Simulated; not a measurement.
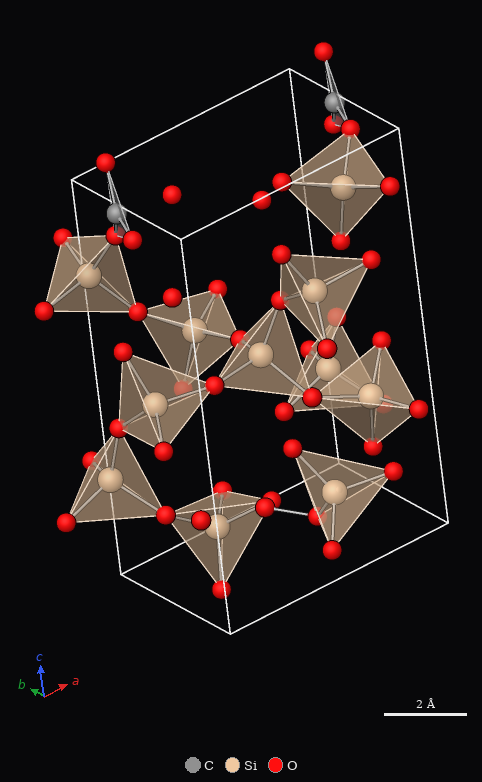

Figure 1. The starting structure (polyhedral view of the cell of the calculation, seen slightly off an axis; polyhedra are completed across the faces of the cell). An atom can appear more than once, as a periodic image.

**Run report: Si10CO24 (charge +2), nudged elastic band (part 1 of 3)**

- system: Si10CO24 (defect cell, 35 atoms in the cell, total charge +2)
- method: DFT PBE, scalar-relativistic, plane waves, PAW, PAW set soft_1, no spin polarisation

The structure derives from an entry of the Crystallography Open Database. The run did not end well. It belongs to a series of runs on one base structure; here: band between the two ends.

Input file:
```yaml
crystal:
  lattice:
    - [-2.4585, 4.258247, 5.41]
    - [4.917, 0.0, 5.41]
    - [4.917, 8.516494, 0.0]
  atoms:
    - { symbol: C, position: [-0.00168896, 0.59361958, 0.97613254] }
    - { symbol: Si, position: [0.40678357, 0.92119706, 0.01870442] }
    - { symbol: Si, position: [-0.00302705, -0.020078, 0.24398953] }
    - { symbol: O, position: [0.45382319, 0.53513413, 1.11212899] }
    - { symbol: O, position: [0.18402875, -0.0936471, 0.11278183] }
    - { symbol: O, position: [0.9708258, 0.57703733, 0.11534471] }
    - { symbol: O, position: [0.60622636, 0.37711241, 0.07098223] }
    - { symbol: O, position: [1.0179437, 0.18820059, 0.25458815] }
    - { symbol: O, position: [0.50915152, 1.05631566, 0.06065196] }
    - { symbol: Si, position: [0.05312154, 0.5774206, 0.47907586] }
    - { symbol: Si, position: [0.42417325, 0.94203166, 0.50771339] }
    - { symbol: Si, position: [0.01223029, -0.02379282, 0.75698064] }
    - { symbol: O, position: [0.28800724, 0.50620825, 0.4721513] }
    - { symbol: O, position: [0.19914082, -0.0338031, 0.61459414] }
    - { symbol: O, position: [0.92408607, 0.532861, 0.65566627] }
    - { symbol: O, position: [0.54166853, 0.33027565, 0.64370592] }
    - { symbol: O, position: [0.99839563, 0.15196633, 0.830338] }
    - { symbol: O, position: [0.57509605, 1.00774953, 0.56012227] }
    - { symbol: Si, position: [0.57186717, 0.10320361, 0.1829641] }
    - { symbol: Si, position: [0.91290963, 0.40498096, 0.28511193] }
    - { symbol: Si, position: [0.50165877, 0.49884234, 0.49092216] }
    - { symbol: O, position: [0.79952749, 1.01728357, 0.18476476] }
    - { symbol: O, position: [0.67356305, 0.43802872, 0.34395707] }
    - { symbol: O, position: [0.4114084, 0.09661958, 0.33991265] }
    - { symbol: O, position: [-0.01119997, 0.81486902, 0.40217009] }
    - { symbol: O, position: [0.51642696, 0.71478233, 0.49285157] }
    - { symbol: O, position: [0.00858377, 0.44915915, 0.39189434] }
    - { symbol: Si, position: [0.58721308, 0.08671518, 0.69140511] }
    - { symbol: Si, position: [0.89809046, 0.38687194, 0.82029644] }
    - { symbol: O, position: [0.80816017, 0.99479919, 0.7218108] }
    - { symbol: O, position: [0.64824184, 0.41352451, 0.90031775] }
    - { symbol: O, position: [0.4252213, -0.00137904, 0.84261316] }
    - { symbol: O, position: [0.05035067, 0.75022646, 0.88276016] }
    - { symbol: O, position: [0.55404796, 0.69042861, 0.07782866] }
    - { symbol: O, position: [-0.01180683, 0.44733013, 0.93371552] }
total_charge: 2
basis:
  ecutwfc: 420.0
kpoints:
  mp_grid: { grid: [2, 2, 1] }
hamiltonian:
  xc: pbe
  pseudopotentials: { kind: paw, paw: { folder: soft_1 } }
scf:
  occupations: { method: gaussian, width: 0.05 }
  lower_state_search: "off"
neb:
  images: 5
  f_tol: 0.05
  initial_path: idpp
  max_iterations: 33
  spring: { min: 2.0, max: 10.0 }
  final_atoms:
    - { symbol: C, position: [0.51081141, 0.50652721, 1.02756825] }
    - { symbol: Si, position: [0.41745172, 0.90647507, 0.02004929] }
    - { symbol: Si, position: [-0.00167214, -0.02142556, 0.24728125] }
    - { symbol: O, position: [0.32139576, 0.5185745, 1.03492776] }
    - { symbol: O, position: [0.18549526, -0.06556103, 0.10979729] }
    - { symbol: O, position: [0.95267422, 0.64199727, -0.06102175] }
    - { symbol: O, position: [0.56227529, 0.33714584, 0.14118877] }
    - { symbol: O, position: [0.98689618, 0.20028411, 0.26463763] }
    - { symbol: O, position: [0.53805178, 1.02288127, 0.06211323] }
    - { symbol: Si, position: [0.07810466, 0.5785956, 0.47964951] }
    - { symbol: Si, position: [0.414724, 0.95278435, 0.52084217] }
    - { symbol: Si, position: [0.00469921, -0.00504174, 0.76198816] }
    - { symbol: O, position: [0.30182526, 0.49468291, 0.4987164] }
    - { symbol: O, position: [0.18895276, 0.03115576, 0.61922355] }
    - { symbol: O, position: [0.91786107, 0.52144531, 0.63940997] }
    - { symbol: O, position: [0.56643034, 0.31802888, 0.66552213] }
    - { symbol: O, position: [0.94244227, 0.16756338, 0.85031573] }
    - { symbol: O, position: [0.57603577, 1.03507107, 0.55110823] }
    - { symbol: Si, position: [0.57388222, 0.09220637, 0.18843847] }
    - { symbol: Si, position: [0.90987954, 0.38019601, 0.33655698] }
    - { symbol: Si, position: [0.49867292, 0.50564727, 0.53214488] }
    - { symbol: O, position: [0.79776183, 0.98433133, 0.20937732] }
    - { symbol: O, position: [0.68171339, 0.48572332, 0.37632002] }
    - { symbol: O, position: [0.4099181, 0.03994995, 0.3460329] }
    - { symbol: O, position: [0.02380954, 0.81595999, 0.40382277] }
    - { symbol: O, position: [0.47571597, 0.71103099, 0.56832674] }
    - { symbol: O, position: [0.06504144, 0.45662416, 0.36870117] }
    - { symbol: Si, position: [0.59489895, 0.07731595, 0.69748007] }
    - { symbol: Si, position: [0.86995538, 0.41001141, 0.81492732] }
    - { symbol: O, position: [0.8202129, 0.97035739, 0.72114423] }
    - { symbol: O, position: [0.63396385, 0.49320077, 0.88590049] }
    - { symbol: O, position: [0.42937638, -0.01014561, 0.84277367] }
    - { symbol: O, position: [0.09778626, 0.74896273, 0.86514576] }
    - { symbol: O, position: [0.53528981, 0.66633935, 0.06171116] }
    - { symbol: O, position: [0.01943309, 0.46267133, 0.89699477] }
  order_check: true
```

Machine: 2 threads of Intel Xeon @ 2.90GHz (Ice Lake), 192 GiB of memory available, shared host.

Run as:
```bash
dft run input.yaml --threads 2 --pin off --max-ram 5120MiB --backend cpu --events-out ev --progress --plain --runs-dir out
```

What the program printed:
```
Warning: neb: disabling space-group detection — the band's intermediate images generally break the endpoint symmetry, so no spatial operation reduces the k-mesh or symmetrises the density, except that a semilocal band can use its path's symmetry ahead of convergence; time reversal is kept, so that k and −k are solved as one point where they differ and the mesh holds both, and exact exchange and, on two spinor components, a DFT+U term hold to it where the run has them: on two components no moment then forms, and a state that bears one, which a typed moment (crystal.atoms[].spin; refused beside efield: under a hybrid functional) reaches, can lie lower, under hf by electronvolts; crystal.symmetry.detect: false (a key that needs symmetry detection or time reversal refuses this as the deck is read) with time_reversal: false beside it drops time reversal too
Warning: between the path's two end points as given, atom 0 moves 3.771 Å, but a periodic copy of its final position lies 3.660 Å from its initial position (atoms with a nearer copy: 1). The path is placed between the positions as given. If the final geometry was wrapped back into the cell, it goes the long way round and its barrier is wrong: give each position of final_atoms that was wrapped, be it another atom's, in the copy that is meant, in a crystal or on a slab the one nearest to the atom's initial position, of atoms alone in their cell the one beside the others as in crystal.atoms, all in one place with crystal.atoms. If the atom really moves that far, or all atoms stand shifted by as much, ignore this warning
Engine: dft, x86_64-unknown-linux-gnu
Pseudopotentials: kind: paw
Pseudopotential: C, paw, valence charge 4, recommended cutoff 420 eV (normal), [file]
Pseudopotential: Si, paw, valence charge 4, recommended cutoff 420 eV (normal), [file]
Pseudopotential: O, paw, valence charge 6, recommended cutoff 420 eV (normal), [file]
Functional definition: PBE
  parameter kappa = 0.804
  parameter beta = 0.06672455060314922
  exchange = pbe_x(kappa = kappa, mu = beta*pi^2/3)
  correlation = pbe_c(beta = beta)
parallel-image band execution: 2 concurrent image workers
NEB image 0
Crystal: 35 atoms, lattice volume = 453.094 Å³
Basis set: ecut = 420 eV, 8867 PW (Γ), exchange–correlation on 100×100×144 points (8 copies of the dense FFT grid, shifted against one another)
Bands: 128, of which v1, the nominal top of the filled ones, is band 93 counted from 1 (92 counted from 0)
Symmetry: 1 space group operations
k-points: 4
Non-local potential: C, projectors of the file, l = 0: 2, l = 1: 2, l = 2: 1
Non-local potential: Si, projectors of the file, l = 0: 2, l = 1: 2, l = 2: 1
Non-local potential: O, projectors of the file, l = 0: 2, l = 1: 2, l = 2: 1
PAW form: soft (Blöchl's): semilocal exchange-correlation on the pseudo side does not see the compensation charge
PAW one-centre angular grid: C, 110 points (default); XC on 64 Gauss nodes
PAW one-centre angular grid: Si, 110 points (default); XC on 64 Gauss nodes
PAW one-centre angular grid: O, 110 points (default); XC on 64 Gauss nodes
Initial density: superposition of atomic densities (chi_scale 0.1, normalization cell, long waves kept (reshape's long-wave potential 0.55 eV rms))
Initial wavefunctions: pseudopotential atomic-orbital guess
Functional: x = pbe(κ = 0.804, μ = 0.2195149727645171), c = pbe(β = 0.06672455060314922)
SCF iter   1: F=—  HF=-20286.340816 eV  |F-HF|=—  |Δ(HF+E_count)|=         —  Δρ=1.55e-1  dr2=1.00e2  ethr=3.10e-3  ⟨swp⟩=6.5  Hψ=2302  notcnv=0  defer=62
preconditioner: auto → Resta (q_TF=auto, 2.352 Å⁻¹)  ε∞=3.2  [insulator: Δε(μ)=1.961 eV  Ē_g=14.244 eV  σ=0.050 eV  W_gap=1.00  n_scr=102 (ndim 8)  ℏωp=20.9 eV  f_vac=0.052  D(μ)=0.00/eV (n_scr^D=0)  ε∞_Penn≈3.2]
SCF iter   2: F=—  HF=-20258.148092 eV  |F-HF|=—  |Δ(HF+E_count)|=    2.82e1  Δρ=5.75e-2  dr2=8.08e0  ethr=3.10e-3  ⟨swp⟩=4.0  Hψ=1282  notcnv=0  defer=120
SCF iter   3: F=—  HF=-20256.875755 eV  |F-HF|=—  |Δ(HF+E_count)|=    1.27e0  Δρ=2.83e-2  dr2=2.98e0  ethr=3.10e-3  ⟨swp⟩=3.0  Hψ=997  notcnv=0  defer=122
SCF iter   4: F=—  HF=-20256.612162 eV  |F-HF|=—  |Δ(HF+E_count)|=   2.64e-1  Δρ=2.04e-2  dr2=1.64e0  ethr=1.60e-3  ⟨swp⟩=4.0  Hψ=916  notcnv=0  defer=121
SCF iter   5: F=—  HF=-20256.344525 eV  |F-HF|=—  |Δ(HF+E_count)|=   2.68e-1  Δρ=2.98e-3  dr2=4.23e-2  ethr=8.84e-4  ⟨swp⟩=3.0  Hψ=725  notcnv=0  defer=121
SCF iter   6: F=—  HF=-20256.362961 eV  |F-HF|=—  |Δ(HF+E_count)|=   1.84e-2  Δρ=2.28e-3  dr2=2.14e-2  ethr=2.27e-5  ⟨swp⟩=2.0  Hψ=983  notcnv=0  defer=121
SCF iter   7: F=—  HF=-20256.361883 eV  |F-HF|=—  |Δ(HF+E_count)|=   1.08e-3  Δρ=6.04e-4  dr2=1.77e-3  ethr=1.15e-5  ⟨swp⟩=2.0  Hψ=773  notcnv=0  defer=121
SCF iter   8: F=—  HF=-20256.362455 eV  |F-HF|=—  |Δ(HF+E_count)|=   5.71e-4  Δρ=3.65e-4  dr2=4.81e-4  ethr=9.51e-7  ⟨swp⟩=2.0  Hψ=763  notcnv=0  defer=121
SCF iter   9: F=—  HF=-20256.362452 eV  |F-HF|=—  |Δ(HF+E_count)|=   2.56e-6  Δρ=1.22e-4  dr2=5.87e-5  ethr=2.59e-7  ⟨swp⟩=2.0  Hψ=763  notcnv=0  defer=121
SCF iter  10: F=—  HF=-20256.362196 eV  |F-HF|=—  |Δ(HF+E_count)|=   2.56e-4  Δρ=5.44e-5  dr2=1.22e-5  ethr=3.15e-8  ⟨swp⟩=2.0  Hψ=763  notcnv=0  defer=121
SCF iter  11: F=—  HF=-20256.362200 eV  |F-HF|=—  |Δ(HF+E_count)|=   3.17e-6  Δρ=2.05e-5  dr2=1.86e-6  ethr=6.54e-9  ⟨swp⟩=2.0  Hψ=713  notcnv=0  defer=121
SCF iter  12: F=—  HF=-20256.362201 eV  |F-HF|=—  |Δ(HF+E_count)|=   1.04e-6  Δρ=6.88e-6  dr2=2.43e-7  ethr=1.00e-9  ⟨swp⟩=2.0  Hψ=641  notcnv=0  defer=121
SCF iter  13: F=-20256.362201 eV  HF=-20256.362201 eV  |F-HF|=8.63e-9  |Δ(HF+E_count)|=   1.16e-7  Δρ=2.65e-6  dr2=2.66e-8  ethr=5.38e-11  ⟨swp⟩=5.0  Hψ=1781  notcnv=0
SCF 1 converged in 13 iterations: F = -20256.362201 eV  dr2 = 2.66e-8
  greatest PAW one-centre occupation: 0.880 electrons in one spin orbital (limit 2), on the O atom at site 3 (counted from 0), in its partial waves of l = 0
NSCF: frozen V_eff on 4 k-points
NEB image 6
Initial density: superposition of atomic densities (chi_scale 0.1, normalization cell, long waves kept (reshape's long-wave potential 0.60 eV rms))
SCF iter   1: F=—  HF=-20285.873983 eV  |F-HF|=—  |Δ(HF+E_count)|=         —  Δρ=1.63e-1  dr2=1.23e2  ethr=3.10e-3  ⟨swp⟩=6.0  Hψ=2304  notcnv=0  defer=72
preconditioner: auto → Resta (q_TF=auto, 2.352 Å⁻¹)  ε∞=2.8  [insulator: Δε(μ)=2.528 eV  Ē_g=17.582 eV  σ=0.050 eV  W_gap=1.00  n_scr=102 (ndim 8)  ℏωp=23.8 eV  f_vac=0.044  D(μ)=0.00/eV (n_scr^D=0)  ε∞_Penn≈2.8]
SCF iter   2: F=—  HF=-20262.508657 eV  |F-HF|=—  |Δ(HF+E_count)|=    2.34e1  Δρ=1.06e-1  dr2=4.24e1  ethr=3.10e-3  ⟨swp⟩=4.0  Hψ=1303  notcnv=0  defer=119
preconditioner: auto → LDOS  [insulator: Δε(μ)=0.143 eV  Ē_g=16.088 eV  σ=0.050 eV  W_gap=0.96  n_scr=102 (ndim 8)  ℏωp=23.7 eV  f_vac=0.059  D(μ)=2.21/eV (n_scr^D=6)  ε∞_Penn≈3.2  β→1.0]
SCF iter   3: F=—  HF=-20256.608697 eV  |F-HF|=—  |Δ(HF+E_count)|=    5.90e0  Δρ=7.76e-2  dr2=1.99e1  ethr=3.10e-3  ⟨swp⟩=3.8  Hψ=1028  notcnv=0  defer=111
SCF iter   4: F=—  HF=-20255.082256 eV  |F-HF|=—  |Δ(HF+E_count)|=    1.53e0  Δρ=4.43e-2  dr2=1.11e1  ethr=3.10e-3  ⟨swp⟩=3.0  Hψ=954  notcnv=0  defer=116
SCF iter   5: F=—  HF=-20254.592591 eV  |F-HF|=—  |Δ(HF+E_count)|=   4.90e-1  Δρ=4.26e-2  dr2=6.85e0  ethr=3.10e-3  ⟨swp⟩=3.8  Hψ=929  notcnv=0  defer=119
SCF iter   6: F=—  HF=-20254.079120 eV  |F-HF|=—  |Δ(HF+E_count)|=   5.13e-1  Δρ=3.13e-2  dr2=2.97e0  ethr=3.10e-3  ⟨swp⟩=2.0  Hψ=414  notcnv=0  defer=119
SCF iter   7: F=—  HF=-20254.159700 eV  |F-HF|=—  |Δ(HF+E_count)|=   8.06e-2  Δρ=3.47e-2  dr2=8.44e0  ethr=1.59e-3  ⟨swp⟩=2.2  Hψ=616  notcnv=0  defer=117  recentre
SCF iter   8: F=—  HF=-20253.855729 eV  |F-HF|=—  |Δ(HF+E_count)|=   3.04e-1  Δρ=1.38e-2  dr2=6.05e-1  ethr=1.59e-3  ⟨swp⟩=2.0  Hψ=418  notcnv=0  defer=117
SCF iter   9: F=—  HF=-20253.806955 eV  |F-HF|=—  |Δ(HF+E_count)|=   4.88e-2  Δρ=4.75e-3  dr2=1.15e-1  ethr=3.25e-4  ⟨swp⟩=1.8  Hψ=595  notcnv=0  defer=117
[...]
  greatest PAW one-centre occupation: 0.881 electrons in one spin orbital (limit 2), on the O atom at site 3 (counted from 0), in its partial waves of l = 0
NSCF: frozen V_eff on 4 k-points
NEB end point (image 0): max|allowed force component| = 2.992e-2 eV/Å (the criterion of neb.relax_end_points is 1.000e-2)
NEB end point (image 6): max|allowed force component| = 2.876e-2 eV/Å (the criterion of neb.relax_end_points is 1.000e-2)
NEB image 1
Initial density: superposition of atomic densities (chi_scale 0.1, normalization cell, long waves kept (reshape's long-wave potential 0.58 eV rms))
preconditioner: auto → Resta (q_TF=auto, 2.352 Å⁻¹)  ε∞=3.0  [insulator: Δε(μ)=1.235 eV  Ē_g=17.004 eV  σ=0.050 eV  W_gap=1.00  n_scr=102 (ndim 8)  ℏωp=23.8 eV  f_vac=0.036  D(μ)=0.00/eV (n_scr^D=0)  ε∞_Penn≈3.0]
  greatest PAW one-centre occupation: 0.887 electrons in one spin orbital (limit 2), on the O atom at site 3 (counted from 0), in its partial waves of l = 0
NEB image 2
preconditioner: auto → Resta (q_TF=auto, 2.352 Å⁻¹)  ε∞=3.1  [insulator: Δε(μ)=0.403 eV  Ē_g=15.811 eV  σ=0.050 eV  W_gap=1.00  n_scr=102 (ndim 8)  ℏωp=23.1 eV  f_vac=0.025  D(μ)=0.00/eV (n_scr^D=0)  ε∞_Penn≈3.1]
  greatest PAW one-centre occupation: 0.891 electrons in one spin orbital (limit 2), on the O atom at site 5 (counted from 0), in its partial waves of l = 0
NEB image 3
preconditioner: auto → Resta (q_TF=auto, 2.352 Å⁻¹)  ε∞=3.5  [insulator: Δε(μ)=1.337 eV  Ē_g=13.700 eV  σ=0.050 eV  W_gap=1.00  n_scr=102 (ndim 8)  ℏωp=21.5 eV  f_vac=0.020  D(μ)=0.00/eV (n_scr^D=0)  ε∞_Penn≈3.5]
preconditioner: auto → LDOS  [insulator: Δε(μ)=0.055 eV  Ē_g=15.207 eV  σ=0.050 eV  W_gap=0.52  n_scr=102 (ndim 8)  ℏωp=23.8 eV  f_vac=0.028  D(μ)=22.85/eV (n_scr^D=208)  ε∞_Penn≈3.4  β→1.0]
  greatest PAW one-centre occupation: 0.891 electrons in one spin orbital (limit 2), on the O atom at site 3 (counted from 0), in its partial waves of l = 0
NEB image 4
Initial density: superposition of atomic densities (chi_scale 0.1, normalization cell, long waves kept (reshape's long-wave potential 0.59 eV rms))
preconditioner: auto → Resta (q_TF=auto, 2.352 Å⁻¹)  ε∞=3.1  [insulator: Δε(μ)=0.810 eV  Ē_g=15.991 eV  σ=0.050 eV  W_gap=1.00  n_scr=102 (ndim 8)  ℏωp=23.2 eV  f_vac=0.026  D(μ)=0.00/eV (n_scr^D=0)  ε∞_Penn≈3.1]
  greatest PAW one-centre occupation: 0.891 electrons in one spin orbital (limit 2), on the O atom at site 6 (counted from 0), in its partial waves of l = 0
NEB image 5
preconditioner: auto → Resta (q_TF=auto, 2.352 Å⁻¹)  ε∞=2.9  [insulator: Δε(μ)=1.491 eV  Ē_g=17.062 eV  σ=0.050 eV  W_gap=1.00  n_scr=102 (ndim 8)  ℏωp=23.8 eV  f_vac=0.035  D(μ)=0.00/eV (n_scr^D=0)  ε∞_Penn≈2.9]
  greatest PAW one-centre occupation: 0.884 electrons in one spin orbital (limit 2), on the O atom at site 5 (counted from 0), in its partial waves of l = 0
NEB iter   1: max|band force component| = 6.858e0 eV/Å  barrier→ = 18.3282 eV  barrier← = 15.7631 eV  Δτ_max = 0.2000 Å  (151 SCF iters)
NEB image 1
Initial density: handed on by an earlier stage of this run
Initial wavefunctions: those handed on with the density
preconditioner: auto → Resta (q_TF=auto, 2.352 Å⁻¹)  ε∞=3.3  [insulator: Δε(μ)=0.196 eV  Ē_g=15.767 eV  σ=0.050 eV  W_gap=0.99  n_scr=102 (ndim 8)  ℏωp=23.8 eV  f_vac=0.145  D(μ)=0.28/eV (n_scr^D=0)  ε∞_Penn≈3.3]
  greatest PAW one-centre occupation: 0.885 electrons in one spin orbital (limit 2), on the O atom at site 3 (counted from 0), in its partial waves of l = 0
NEB image 2
preconditioner: auto → Resta (q_TF=auto, 2.352 Å⁻¹)  ε∞=3.4  [insulator: Δε(μ)=0.249 eV  Ē_g=15.243 eV  σ=0.050 eV  W_gap=1.00  n_scr=102 (ndim 8)  ℏωp=23.8 eV  f_vac=0.134  D(μ)=0.04/eV (n_scr^D=0)  ε∞_Penn≈3.4]
preconditioner: auto → LDOS  [metal: Δε(μ)=0.044 eV  Ē_g=15.258 eV  σ=0.050 eV  W_gap=0.46  n_scr=102 (ndim 8)  ℏωp=23.8 eV  f_vac=0.134  D(μ)=18.70/eV (n_scr^D=152)  β→1.0]
  greatest PAW one-centre occupation: 0.894 electrons in one spin orbital (limit 2), on the O atom at site 5 (counted from 0), in its partial waves of l = 0
```

Cost: the PBE path search behind this (35 atoms in its input) lasted 28 min of wall time on 2 threads of Intel Xeon Platinum 8375C (Ice Lake). The machine was shared, and the program was a development build.
